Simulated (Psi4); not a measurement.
# C2H4AlCl (SMILES C=[CH][AlH][Cl]): PBE/def2-SVP

What is the vertical singlet–triplet gap of C2H4AlCl at PBE/def2-SVP? 

Program for the calculation: Psi4 1.11.

### 1 The structure to begin with

C2H4AlCl: 8 atoms, total charge 0, spin state singlet. SMILES: `C=[CH][AlH][Cl]`. The shape is that of a PBE0-D4/def2-TZVP optimisation. This is one conformer, not always the lowest.

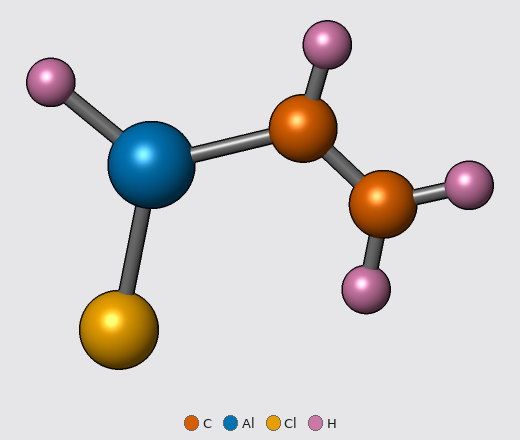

Viewed from a chosen angle; carbon orange, aluminium blue, chlorine amber, hydrogen pink.

### 2 A single-point energy at PBE/def2-SVP

The input, c2h4alcl.xyz:

```xyz
8
C2H4AlCl
C     -0.360500     1.303800    -0.310600
C      0.455600     0.478900     0.350300
Al     0.279600    -1.437300     0.212700
Cl    -1.264200    -2.156100    -1.022900
H     -1.156200     0.930300    -0.951000
H     -0.276800     2.387000    -0.246600
H      1.226800     0.936000     0.970800
H      1.187800    -2.499800     0.941600
```

The input, calc.py:

```python
import psi4

psi4.set_memory(2200000000)
psi4.set_num_threads(1)
psi4.core.set_output_file('run.log', False)

with open('c2h4alcl.xyz') as f:
    atoms = ''.join(f.readlines()[2:])
molecule = psi4.geometry('0 1\n' + atoms + 'symmetry c1\nno_reorient\nno_com')

psi4.set_options({
    'basis': 'def2-SVP',
    'puream': True,
    'e_convergence': 1e-09,
    'd_convergence': 1e-08,
    'scf_type': 'pk',
    'dft_radial_points': 99,
    'dft_spherical_points': 590,
})

e_tot, wfn = psi4.energy("pbe", return_wfn=True)
psi4.oeprop(wfn, "MAYER_INDICES", "WIBERG_LOWDIN_INDICES", "MULLIKEN_CHARGES", title="PBE")
print(f'pbe energy: {e_tot:.10f} Eh')
for k, v in sorted(psi4.core.scalar_variables().items()):
    print(f'{k:45s} {v:18.10f}')
```

Command:

```sh
$ python calc.py
```

run.log:

```text
[...]
  Running in c1 symmetry.
[...]
  Nuclear repulsion =  172.957670444223311
[...]
  Multiplicity = 1
[...]
  Nalpha       = 23
  Nbeta        = 23
[...]
    Number of basis functions: 84
[...]
   @RKS iter   1:  -780.19771007090060   -1.50347e-01   9.24030e-03 DIIS/ADIIS
[...]
   @RKS iter  12:  -780.56571472020153   -1.46656e-11   8.34260e-09 DIIS
[...]
    Orbital Energies [Eh]
    ---------------------
    Doubly Occupied:
       1A   -100.621098     2A    -55.393181     3A     -9.914877
       4A     -9.892001     5A     -9.157491     6A     -6.983884
       7A     -6.979996     8A     -6.978943     9A     -3.949027
      10A     -2.559792    11A     -2.553847    12A     -2.549687
      13A     -0.727585    14A     -0.685992    15A     -0.509891
      16A     -0.420885    17A     -0.380445    18A     -0.353042
      19A     -0.302074    20A     -0.288348    21A     -0.282140
      22A     -0.260761    23A     -0.252732
[...]
  @RKS Final Energy:  -780.56571472020153
   => Energetics <=
    Nuclear Repulsion Energy =            172.9576704442233108
    One-Electron Energy =               -1421.3469053522362628
    Two-Electron Energy =                 526.6010685231221942
    DFT Exchange-Correlation Energy =     -58.7775483353108612
    Empirical Dispersion Energy =           0.0000000000000000
    VV10 Nonlocal Energy =                  0.0000000000000000
    Total Energy =                       -780.5657147202015267
[...]
 Multipole Moments:
 ------------------------------------------------------------------------------------
     Multipole            Electronic (a.u.)      Nuclear  (a.u.)        Total (a.u.)
 ------------------------------------------------------------------------------------
 L = 1.  Multiply by 2.5417464519 to convert [e a0] to [Debye]
 Dipole X            :         31.0896338          -30.8108506            0.2787832
 Dipole Y            :         81.6056887          -81.0482748            0.5574139
 Dipole Z            :         26.0567505          -25.8348238            0.2219267
 Magnitude           :                                                    0.6615752
[...]
  Mulliken Charges: (a.u.)
   Center  Symbol    Alpha    Beta     Spin     Total
       1     C     3.00387  3.00387  0.00000 -0.00775
       2     C     3.13991  3.13991  0.00000 -0.27982
       3    AL     6.21531  6.21531  0.00000  0.56937
       4    CL     8.63121  8.63121  0.00000 -0.26242
       5     H     0.47894  0.47894  0.00000  0.04212
       6     H     0.48216  0.48216  0.00000  0.03567
       7     H     0.48156  0.48156  0.00000  0.03687
       8     H     0.56703  0.56703  0.00000 -0.13405
   Total alpha = 23.00000, Total beta = 23.00000, Total charge =  0.00000
[...]
```

On the terminal:

```text
pbe energy: -780.5657147202 Eh
CURRENT ENERGY                                   -780.5657147202
CURRENT REFERENCE ENERGY                         -780.5657147202
DD SOLVATION ENERGY                                 0.0000000000
DFT FUNCTIONAL TOTAL ENERGY                      -780.5657147202
DFT TOTAL ENERGY                                 -780.5657147202
DFT VV10 ENERGY                                     0.0000000000
DFT XC ENERGY                                     -58.7775483353
GRID ELECTRONS ALPHA                               23.0000007636
GRID ELECTRONS BETA                                23.0000007636
GRID ELECTRONS TOTAL                               46.0000015273
NUCLEAR REPULSION ENERGY                          172.9576704442
ONE-ELECTRON ENERGY                             -1421.3469053522
PCM POLARIZATION ENERGY                             0.0000000000
PE ENERGY                                           0.0000000000
SCF ITERATION ENERGY                             -780.5657147202
SCF ITERATIONS                                     12.0000000000
SCF TOTAL ENERGY                                 -780.5657147202
TWO-ELECTRON ENERGY                               526.6010685231
XC GRID RADIAL POINTS                              99.0000000000
XC GRID SPHERICAL POINTS                          590.0000000000
XC GRID TOTAL POINTS                           443152.0000000000
```

Run time: 24 s. Hardware: 1 thread of Intel Xeon Platinum 8259CL at 2.50GHz (Skylake/Cascade Lake), shared host; peak memory 1.2 GiB.

### 3 The triplet: energy and forces at UPBE/def2-SVP

c2h4alcl.xyz is that of step 2.

The input, run_ase.py:

```python
import numpy as np
from ase.calculators.psi4 import Psi4
from ase.io import read

atoms = read('c2h4alcl.xyz')
calc = Psi4(atoms=atoms, method='pbe', basis='def2-SVP', memory='2200MB', num_threads=1, charge=0, multiplicity=3, label='psi4-calc', reference='uks')
calc.psi4.set_options({'puream': True, 'e_convergence': 1e-09, 'd_convergence': 1e-08, 'scf_type': 'pk', 'dft_radial_points': 99, 'dft_spherical_points': 590, 'maxiter': 100})
atoms.calc = calc

forces = atoms.get_forces()
print(f'energy: {atoms.get_potential_energy():.6f} eV')
print('forces / eV A^-1')
print(np.round(forces, 5))
```

Command:

```sh
$ python run_ase.py
```

psi4-calc.dat:

```text
[...]
  Running in c1 symmetry.
[...]
  Nuclear repulsion =  172.957670444223368
[...]
  Multiplicity = 3
[...]
  Nalpha       = 24
  Nbeta        = 22
[...]
    Number of basis functions: 84
[...]
   @UKS iter   1:  -779.51844169255639    5.28921e-01   1.27123e-02 ADIIS/DIIS
[...]
   @UKS iter  17:  -780.41715629338967   -1.14824e-11   9.26916e-09 DIIS
[...]
   @S^2 Observed:                2.005034775E+00
[...]
    Orbital Energies [Eh]
    ---------------------
    Alpha Occupied:
       1A   -100.619555     2A    -55.374589     3A     -9.932887
       4A     -9.931578     5A     -9.155904     6A     -6.982076
       7A     -6.978866     8A     -6.977311     9A     -3.932055
      10A     -2.541754    11A     -2.537253    12A     -2.533379
      13A     -0.740247    14A     -0.724289    15A     -0.536679
      16A     -0.445735    17A     -0.400347    18A     -0.360581
      19A     -0.331833    20A     -0.299420    21A     -0.287578
      22A     -0.284668    23A     -0.257437    24A     -0.126238
    Alpha Virtual:
      25A     -0.043490    26A     -0.015632    27A      0.027104
[...]
  @UKS Final Energy:  -780.41715629338967
   => Energetics <=
    Nuclear Repulsion Energy =            172.9576704442233677
    One-Electron Energy =               -1421.0381592748644835
    Two-Electron Energy =                 526.4719108699059689
    DFT Exchange-Correlation Energy =     -58.8085783326545553
    Empirical Dispersion Energy =           0.0000000000000000
    VV10 Nonlocal Energy =                  0.0000000000000000
    Total Energy =                       -780.4171562933896666
[...]
 Multipole Moments:
 ------------------------------------------------------------------------------------
     Multipole            Electronic (a.u.)      Nuclear  (a.u.)        Total (a.u.)
 ------------------------------------------------------------------------------------
 L = 1.  Multiply by 2.5417464519 to convert [e a0] to [Debye]
 Dipole X            :         -2.3173350            2.5500808            0.2327458
 Dipole Y            :         -5.8401077            6.8795713            1.0394636
 Dipole Z            :         -1.8364233            2.0203277            0.1839044
 Magnitude           :                                                    1.0809607
[...]
  -Total Gradient:
     Atom            X                  Y                   Z
    ------   -----------------  -----------------  -----------------
       1        0.094615284444    -0.107000998065     0.076564882272
       2       -0.088037592403     0.110989921111    -0.071225126491
       3       -0.013850357659     0.003885421401    -0.011085564536
       4        0.009166957356     0.001246040357     0.007348754513
       5        0.008352217307     0.002057089208     0.006652370186
       6        0.000945869914    -0.011148556693     0.000889280156
       7       -0.008759082339    -0.001900596191    -0.007159356662
       8       -0.002434519849     0.001867288173    -0.001986413895
[...]
```

The script printed:

```text
energy: -21236.232500 eV
forces / eV A^-1
[[-4.86531  5.50221 -3.93712]
 [ 4.52707 -5.70733  3.66254]
 [ 0.71221 -0.1998   0.57004]
 [-0.47138 -0.06407 -0.37789]
 [-0.42949 -0.10578 -0.34208]
 [-0.04864  0.57328 -0.04573]
 [ 0.45041  0.09773  0.36815]
 [ 0.12519 -0.09602  0.10215]]
```

Wall time 60 s (1 thread of Intel Xeon Platinum 8259CL at 2.50GHz (Skylake/Cascade Lake), shared host); peak memory 1.2 GiB.

### 4 What came out

Level: PBE/def2-SVP.

| quantity | value |
| --- | --- |
| singlet: total energy | -780.56571 Eh |
| singlet: dipole moment | 1.68 D |
| singlet: HOMO energy | -6.88 eV |
| singlet: LUMO energy | -2.40 eV |
| singlet: HOMO–LUMO gap | 4.48 eV |
| triplet: total energy | -780.41716 Eh |
| triplet: dipole moment | 2.75 D |
| triplet: HOMO energy (highest over α and β) | -3.44 eV |
| triplet: ⟨S²⟩ | 2.005 |
| triplet: largest force on an atom | 8.333 eV/Å |
| vertical energy of the triplet above the singlet | 4.042 eV |

In words: At this shape the triplet lies 4.04 eV (390 kJ/mol) above the singlet.
